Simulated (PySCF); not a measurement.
# Single-point calculation, with input and output: RaN2O4

System: RaN2O4 (Ra(NO2)2).
Method: RKS PBE0, Ra CRENBL with ECP78, O def2-SVP, N def2-SVP; non-relativistic Hamiltonian with a scalar-relativistic core potential; density fitting (PySCF 2.14.0).

It belongs to a series of runs on one base structure; here: singlet excitations, Tamm-Dancoff PBE0.

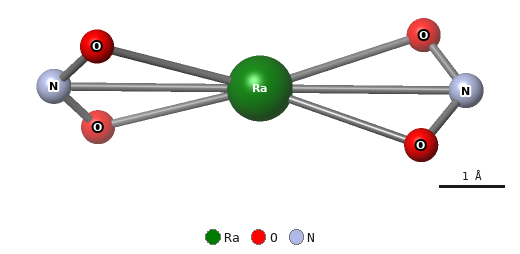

Fig. 1: The input geometry (ball-and-stick view, seen at a tilt). Sticks mark near contacts. Bond lengths as drawn: N–O 1.26 Å, N–Ra 3.21 Å and O–Ra 2.74 Å.

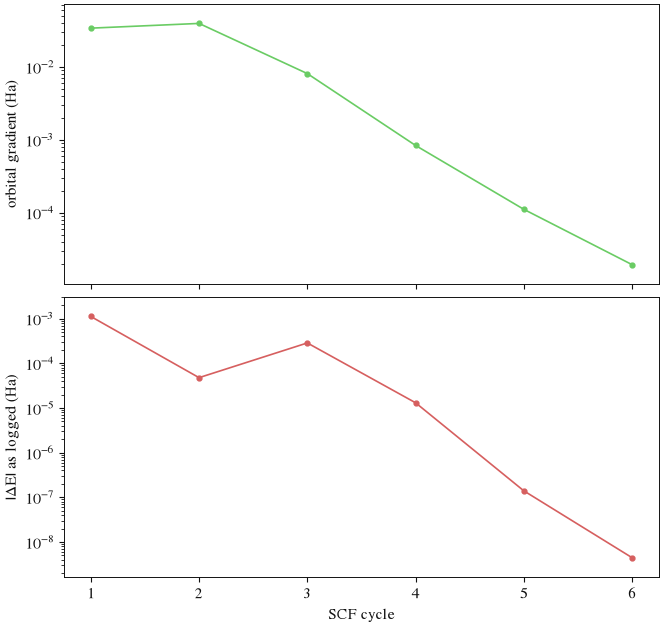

Fig. 2: Convergence of the self-consistent field: orbital gradient and size of the energy change against the SCF cycle. The residual falls almost steadily, with no more than small rises.

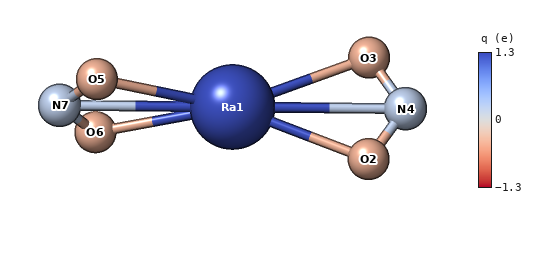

Fig. 3: Mulliken charges, as the colour of each atom (ball-and-stick view, seen at a tilt; atoms are numbered from 1 in the order of the input). By element: Ra +1.26, O −0.43 and N +0.23 e.

The input and output of the run follow.

## Input
```python
mol = gto.M(atom='''
Ra     0.00000    -0.00000     0.00000
O      0.75146     0.75146     2.53062
O     -0.75146    -0.75146     2.53062
N     -0.00000     0.00000     3.20955
O      0.75146    -0.75146    -2.53062
O     -0.75146     0.75146    -2.53062
N      0.00000    -0.00000    -3.20955''',
    basis={'Ra': 'CRENBL', 'O': 'def2-SVP', 'N': 'def2-SVP'},
    ecp={'Ra': 'CRENBL'},
    charge=0, spin=0)
mf = dft.RKS(mol, xc='PBE0')
mf.grids.atom_grid = (50, 194)  # f atoms: at least (60, 302), unpruned
mf = mf.density_fit()  # Ra AutoAux, O def2-universal-JKFIT, N def2-universal-JKFIT
mf.conv_tol = 1e-08; mf.max_cycle = 55
mf.kernel(dm0)
```

The script is an equivalent of the set-up of the self-consistent field. The run itself was carried out by a driver, which started from the orbitals of the step before it where there was one and computed the further properties.

Launched with:
```bash
OMP_NUM_THREADS=2 python <driver script>
```

## What the program printed
```
init E= -433.703045583892
  HOMO = -0.230089737333856  LUMO = -0.0697236249619166  gap/eV = 4.36378
cycle= 1 E= -433.704169938598  delta_E= -0.00112  |g|= 0.0341  |ddm|= 0.222
  HOMO = -0.236971405139325  LUMO = -0.069108927165594  gap/eV = 4.56777
cycle= 2 E= -433.704122124955  delta_E= 4.78e-05  |g|= 0.0396  |ddm|= 0.282
  HOMO = -0.233302819384818  LUMO = -0.0690899369649109  gap/eV = 4.46846
cycle= 3 E= -433.704408236183  delta_E= -0.000286  |g|= 0.00811  |ddm|= 0.126
  HOMO = -0.232802136247937  LUMO = -0.0691098950451803  gap/eV = 4.45429
cycle= 4 E= -433.704421319438  delta_E= -1.31e-05  |g|= 0.000836  |ddm|= 0.00932
  HOMO = -0.232752533136075  LUMO = -0.0690319427270474  gap/eV = 4.45506
cycle= 5 E= -433.704421459393  delta_E= -1.4e-07  |g|= 0.000111  |ddm|= 0.00326
  HOMO = -0.232733162724042  LUMO = -0.0690228406950801  gap/eV = 4.45478
cycle= 6 E= -433.704421463853  delta_E= -4.46e-09  |g|= 1.93e-05  |ddm|= 0.000644
  HOMO = -0.232732402189697  LUMO = -0.0690226055044114  gap/eV = 4.45477
Extra cycle  E= -433.704421463499  delta_E= 3.54e-10  |g|= 4.82e-05  |ddm|= 0.000121
converged SCF energy = -433.704421463499
```

## Results in brief

| quantity | value |
| --- | --- |
| outcome | converged |
| total energy | −433.704421 hartree |
| HOMO | −6.33 eV |
| LUMO | −1.88 eV |
| dipole moment | 0.00 D |
| hardware | 2 threads of Arm Neoverse N1, 24 GiB of memory available, shared host |
| wall time | 1.8 min (CPU time 3.5 min) |
| peak memory | 1.8 GiB |
